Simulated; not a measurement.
**Two runs on YW2Se5I3**

System: YW2Se5I3 (P6/mmm, 11 atoms in the cell).
Method of run A: DFT PBE, scalar-relativistic, plane waves, PAW, spin-polarised.

The structure was made by a generator, so it may or may not be a known phase. Text and figures count atoms from 1; the logs count them from 0 in places.

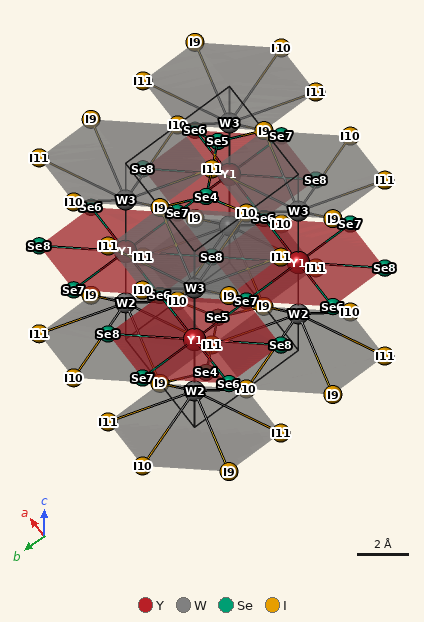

The input geometry (polyhedral view of the cell of the calculation, seen at an oblique angle; polyhedra are completed across the faces of the cell; atoms are numbered from 1 in the order of the input). An atom can appear more than once, as a periodic image.

### Input, run A
```yaml
crystal:
  lattice:
    - [6.89297158, 0.0, 0.0]
    - [-3.44648579, 5.9694885, 0.0]
    - [0.0, 0.0, 8.35446735]
  atoms:
    - { symbol: "Y", position: [0.0, 0.0, 0.5] }
    - { symbol: W, position: [0.0, 0.0, 0.20750133] }
    - { symbol: W, position: [0.0, 0.0, 0.79249867] }
    - { symbol: Se, position: [0.33333333, 0.66666667, 0.0] }
    - { symbol: Se, position: [0.66666667, 0.33333333, 0.0] }
    - { symbol: Se, position: [0.5, 0.0, 0.5] }
    - { symbol: Se, position: [0.0, 0.5, 0.5] }
    - { symbol: Se, position: [0.5, 0.5, 0.5] }
    - { symbol: I, position: [0.5, 0.0, 0.0] }
    - { symbol: I, position: [0.0, 0.5, 0.0] }
    - { symbol: I, position: [0.5, 0.5, 0.0] }
basis:
  ecutwfc: 420
kpoints:
  mp_grid: { grid: [3, 3, 2] }
hamiltonian:
  xc: pbe
scf:
  occupations: { method: gaussian, width: 0.1 }
  lower_state_search: "off"
output:
  forces: true
  stress: true
  eigenvalues: true
  populations: true
magnetization:
  spin_polarized: true
```

Launched with:
```bash
dft run input.yaml --threads 1 --pin off --max-ram 2560MiB --backend cpu --events-out ev --progress --plain --runs-dir out
```

Hardware: 1 thread of Intel Xeon @ 2.80GHz (Skylake/Cascade Lake), 24 GiB of memory available, shared host.

### Output, shortened to warnings, some set-up lines, iterations and results (run A)
```
Basis set: ecut = 420 eV, 6747 PW (Γ), exchange–correlation on 96×96×120 points (8 copies of the dense FFT grid, shifted against one another)
Symmetry: 24 space group operations
k-points: 6 of 18
Initial density: superposition of atomic densities (chi_scale 0.1, normalization cell, long waves kept (reshape's long-wave potential 0.21 eV rms))
[...]
SCF iter   1: F=—  HF=-74487.602548 eV  |F-HF|=—  |Δ(HF+E_count)|=         —  Δρ=5.56e-2 (↑5.56e-2 ↓5.56e-2)  dr2=3.33e2  dr2_m=0.00e0  M=0.000 μB ∫|m|=0.000 μB  β_m=0.30  …
SCF iter   2: F=—  HF=-74467.445470 eV  |F-HF|=—  |Δ(HF+E_count)|=    2.02e1  Δρ=3.08e-2 (↑3.08e-2 ↓3.08e-2)  dr2=1.11e2  dr2_m=0.00e0  M=0.000 μB ∫|m|=0.000 μB  β_m=0.44  …
SCF iter   3: F=—  HF=-74456.803341 eV  |F-HF|=—  |Δ(HF+E_count)|=    1.06e1  Δρ=1.67e-2 (↑1.67e-2 ↓1.67e-2)  dr2=2.20e1  dr2_m=0.00e0  M=0.000 μB ∫|m|=0.000 μB  β_m=0.41  …
SCF iter   4: F=—  HF=-74454.625229 eV  |F-HF|=—  |Δ(HF+E_count)|=    2.18e0  Δρ=8.86e-3 (↑8.86e-3 ↓8.86e-3)  dr2=7.86e0  dr2_m=0.00e0  M=0.000 μB ∫|m|=0.000 μB  β_m=0.50  …
SCF iter   5: F=—  HF=-74445.651762 eV  |F-HF|=—  |Δ(HF+E_count)|=    8.97e0  Δρ=5.20e-2 (↑5.20e-2 ↓4.54e-2)  dr2=3.76e0  dr2_m=7.02e0  M=15.883 μB ∫|m|=16.055 μB  …
[... 10 lines ...]
SCF iter  16: F=—  HF=-74454.972709 eV  |F-HF|=—  |Δ(HF+E_count)|=   4.94e-5  Δρ=2.14e-5 (↑2.14e-5 ↓1.95e-5)  dr2=9.07e-6  dr2_m=8.32e-7  M=7.740 μB ∫|m|=8.810 μB  β_m=0.87  …
SCF iter  17: F=—  HF=-74454.972710 eV  |F-HF|=—  |Δ(HF+E_count)|=   9.53e-7  Δρ=1.28e-5 (↑1.28e-5 ↓1.10e-5)  dr2=1.87e-6  dr2_m=2.58e-7  M=7.740 μB ∫|m|=8.812 μB  β_m=0.94  …
SCF iter  18: F=—  HF=-74454.972710 eV  |F-HF|=—  |Δ(HF+E_count)|=   8.13e-7  Δρ=4.51e-6 (↑4.51e-6 ↓3.01e-6)  dr2=3.08e-7  dr2_m=2.51e-8  M=7.741 μB ∫|m|=8.813 μB  β_m=0.97  …
SCF iter  19: F=-74454.972711 eV  HF=-74454.972711 eV  |F-HF|=6.17e-9  |Δ(HF+E_count)|=   2.11e-8  Δρ=1.25e-6 (↑1.25e-6 ↓1.06e-6)  dr2=3.38e-8  dr2_m=1.25e-9  M=7.741 μB …
SCF 1 converged in 19 iterations: F = -74454.972711 eV  dr2 = 3.38e-8
SCF converged after 19 iterations
Magnetization: 7.7405 μB (88.8703 up, 81.1297 down)
Absolute magnetization: 8.8003 μB (∫|ρ↑−ρ↓|, with the PAW one-centre terms)
Spin contamination: 0.7134 ħ² per cell (⟨S²⟩ above its minimum at these occupations)
Per-site moments (μB) at R_I (Å): [(0.08925829003056776, 1.0080141177287878), (2.1339661895320985, 1.0080141177287878), (2.133966189532099, 1.0080141177287878), (-0.056388616294451986, 0.8208046684642859), (-0.0563886162944521, 0.8208046684642859), (0.03697226872504945, 1.421675388869871), …
Free energy (F): -74454.972711 eV
Harris-Foulkes:  -74454.972711 eV  (|F-HF|=6.17e-9)
Internal energy: -74454.923148 eV  (E = F + TS)
E sigma→0 (E₀):  -74454.947929 eV
Entropy (-TS):   -0.049563 eV (-4.506 meV/atom)
Fermi energy:    7.931548 eV
--- Per-component energies (eV) ---
  E_band       = -3867.444476
  E_kinetic    = 2427.064775
  E_local      = -25848.293902  (includes V_loc(G=0)·N_el)
  E_nonlocal   = -3179.854959
  E_hartree    = 12375.505958
  E_xc         = -1626.337753
  E_vxc        = -1571.022490  (∫ρ·V_xc dr)
  E_paw        = -43952.999973  (= ΣΔE_a)
  E_vpaw       = -446.350710  (= ΣTr[D̂ρ^β])
  E_aug_tail   = -0.003142  (compensation charges beyond the density's cutoff)
  E_ewald      = -14650.004151
  E_smearing   = -0.049563  (= −TS)
  E_closure    = 0.000000  (closes the sum)
  Σ components = -74454.972711   (vs F -74454.972711, Δ=0.00e0)
--- Forces (eV/Å), atoms counted from 1 ---
  atom   1  Y      0.00000000     0.00000000     0.00000000
  atom   2  W      0.00000000     0.00000000    -3.79043513
  atom   3  W      0.00000000    -0.00000000     3.79043513
  atom   4  Se     0.00000000     0.00000000     0.00000000
  atom   5  Se     0.00000000     0.00000000     0.00000000
  atom   6  Se     0.00000000     0.00000000     0.00000000
  atom   7  Se     0.00000000     0.00000000     0.00000000
  atom   8  Se    -0.00000000     0.00000000     0.00000000
  atom   9  I      0.00000000    -0.00000000     0.00000000
  atom  10  I      0.00000000    -0.00000000     0.00000000
  atom  11  I      0.00000000     0.00000000     0.00000000
  max |Σ_I F_I| component: 8.88e-16 eV/Å
--- Stress (GPa, compression-positive) ---
       56.684714       0.000000       0.000000
        0.000000      56.684714       0.000000
        0.000000       0.000000       3.334110
  P = ⅓ Tr σ = 38.9012 GPa (389.012 kbar)
--- Löwdin populations: 11 sites ---
  site symbol       q [e]    m [muB]
     0      Y     10.7796     0.1949
     1      W     13.9405     3.8729
[...]
```

Run B used a changed input.

### The two runs side by side

```tsv
quantity	run A	run B
outcome	converged	converged
free energy per atom (eV)	−6768.6339	−6768.5058
energy per atom, smearing taken to zero (eV)	−6768.6316	−6768.4995
gap on the mesh (eV)	0.00	0.00
net moment of the cell (μB)	7.74	–
absolute moment of the cell (μB)	8.80	–
pressure (GPa)	38.90	36.86
largest force (eV/Å)	3.790	3.065
SCF iterations	19	11
irreducible k-points	6	6
plane waves at Γ	6747	6747
wall time (shared host)	42 s	16 s
```

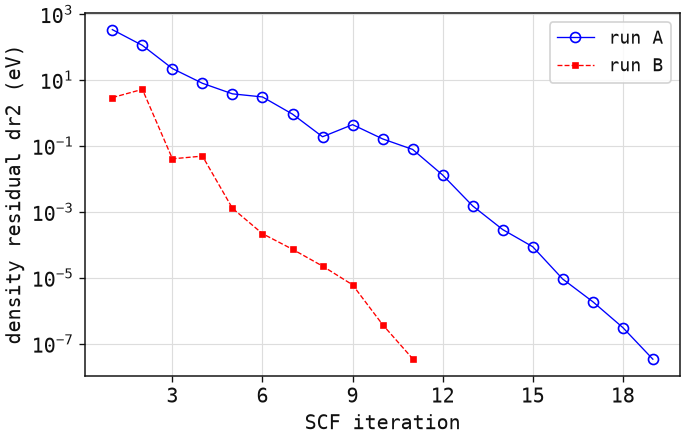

Convergence of the two runs: density residual dr2 against the SCF iteration. Run A takes 19 iterations in all, and run B takes 11.

What was changed in the input?

The change (lines with − go, lines with + come):
```diff
-  populations: true
-magnetization:
-  spin_polarized: true
```

With the same functional and potentials, run B lies 128.1 meV per atom higher. The pressure goes from 38.90 to 36.86 GPa. The largest force goes from 3.790 to 3.065 eV/Å. The SCF takes 11 iterations against 19. On the same kind of shared host run B took about 0.37 times as long. The two runs start from different initial densities, which also moves the count.

### Output, shortened to warnings, some set-up lines, iterations and results (run B)
```
Basis set: ecut = 420 eV, 6747 PW (Γ), exchange–correlation on 96×96×120 points (8 copies of the dense FFT grid, shifted against one another)
Symmetry: 24 space group operations
k-points: 6 of 18
Initial density: superposition of atomic densities (neutral atoms: chi_scale 0, normalization atom), corrected by the library's trained network
[...]
SCF iter   1: F=—  HF=-74453.941431 eV  |F-HF|=—  |Δ(HF+E_count)|=         —  Δρ=1.52e-2  dr2=2.90e0  ethr=1.77e-3  ⟨swp⟩=8.2  Hψ=2883  notcnv=0  defer=1
SCF iter   2: F=—  HF=-74454.042755 eV  |F-HF|=—  |Δ(HF+E_count)|=   1.01e-1  Δρ=2.13e-2  dr2=5.15e0  ethr=1.71e-3  ⟨swp⟩=3.3  Hψ=1023  notcnv=0  defer=36
SCF iter   3: F=—  HF=-74453.564280 eV  |F-HF|=—  |Δ(HF+E_count)|=   4.78e-1  Δρ=3.83e-3  dr2=4.03e-2  ethr=1.71e-3  ⟨swp⟩=2.5  Hψ=790  notcnv=0  defer=37
SCF iter   4: F=—  HF=-74453.568087 eV  |F-HF|=—  |Δ(HF+E_count)|=   3.81e-3  Δρ=2.06e-3  dr2=4.87e-2  ethr=2.37e-5  ⟨swp⟩=2.8  Hψ=1116  notcnv=0  defer=38
SCF iter   5: F=—  HF=-74453.564288 eV  |F-HF|=—  |Δ(HF+E_count)|=   3.80e-3  Δρ=6.85e-4  dr2=1.27e-3  ethr=2.37e-5  ⟨swp⟩=2.0  Hψ=720  notcnv=0  defer=38
SCF iter   6: F=—  HF=-74453.564315 eV  |F-HF|=—  |Δ(HF+E_count)|=   2.71e-5  Δρ=1.50e-4  dr2=2.16e-4  ethr=7.46e-7  ⟨swp⟩=2.8  Hψ=1132  notcnv=0  defer=38
SCF iter   7: F=—  HF=-74453.564288 eV  |F-HF|=—  |Δ(HF+E_count)|=   2.70e-5  Δρ=7.83e-5  dr2=7.27e-5  ethr=1.27e-7  ⟨swp⟩=2.0  Hψ=1058  notcnv=0  defer=38
SCF iter   8: F=—  HF=-74453.564129 eV  |F-HF|=—  |Δ(HF+E_count)|=   1.59e-4  Δρ=4.77e-5  dr2=2.25e-5  ethr=4.28e-8  ⟨swp⟩=1.5  Hψ=615  notcnv=0  defer=41
SCF iter   9: F=—  HF=-74453.564127 eV  |F-HF|=—  |Δ(HF+E_count)|=   1.59e-6  Δρ=2.47e-5  dr2=6.08e-6  ethr=1.32e-8  ⟨swp⟩=2.0  Hψ=650  notcnv=0  defer=41
SCF iter  10: F=—  HF=-74453.564127 eV  |F-HF|=—  |Δ(HF+E_count)|=   3.69e-7  Δρ=6.95e-6  dr2=3.77e-7  ethr=3.57e-9  ⟨swp⟩=1.7  Hψ=604  notcnv=0  defer=41
SCF iter  11: F=-74453.564127 eV  HF=-74453.564127 eV  |F-HF|=2.81e-8  |Δ(HF+E_count)|=   4.02e-8  Δρ=2.03e-6  dr2=3.50e-8  ethr=5.88e-11  ⟨swp⟩=14.3  Hψ=3122  notcnv=0
SCF 1 converged in 11 iterations: F = -74453.564127 eV  dr2 = 3.50e-8
SCF converged after 11 iterations
Free energy (F): -74453.564127 eV
Harris-Foulkes:  -74453.564127 eV  (|F-HF|=2.81e-8)
Internal energy: -74453.425359 eV  (E = F + TS)
E sigma→0 (E₀):  -74453.494743 eV
Entropy (-TS):   -0.138768 eV (-12.615 meV/atom)
Fermi energy:    8.055391 eV
--- Per-component energies (eV) ---
  E_band       = -3882.069115
  E_kinetic    = 2414.534781
  E_local      = -25821.832547  (includes V_loc(G=0)·N_el)
  E_nonlocal   = -3181.207261
  E_hartree    = 12356.278441
  E_xc         = -1620.322268
  E_vxc        = -1562.853105  (∫ρ·V_xc dr)
  E_paw        = -43950.869212  (= ΣΔE_a)
  E_vpaw       = -443.262645  (= ΣTr[D̂ρ^β])
  E_aug_tail   = -0.003141  (compensation charges beyond the density's cutoff)
  E_ewald      = -14650.004151
  E_smearing   = -0.138768  (= −TS)
  E_closure    = 0.000000  (closes the sum)
  Σ components = -74453.564127   (vs F -74453.564127, Δ=0.00e0)
--- Forces (eV/Å), atoms counted from 1 ---
  atom   1  Y      0.00000000     0.00000000     0.00000000
  atom   2  W      0.00000000     0.00000000    -3.06509001
  atom   3  W      0.00000000     0.00000000     3.06509001
  atom   4  Se    -0.00000000    -0.00000000     0.00000000
  atom   5  Se    -0.00000000     0.00000000     0.00000000
  atom   6  Se     0.00000000    -0.00000000     0.00000000
  atom   7  Se     0.00000000     0.00000000     0.00000000
  atom   8  Se     0.00000000    -0.00000000     0.00000000
  atom   9  I      0.00000000     0.00000000     0.00000000
  atom  10  I     -0.00000000     0.00000000     0.00000000
  atom  11  I      0.00000000    -0.00000000     0.00000000
  max |Σ_I F_I| component: 9.25e-18 eV/Å
--- Stress (GPa, compression-positive) ---
       56.222434       0.000000       0.000000
        0.000000      56.222434       0.000000
        0.000000       0.000000      -1.866630
  P = ⅓ Tr σ = 36.8594 GPa (368.594 kbar)
```

For both runs: Spin–orbit coupling is left out, which matters for W. For run A: Warnings: spin is on but no starting moments are given.
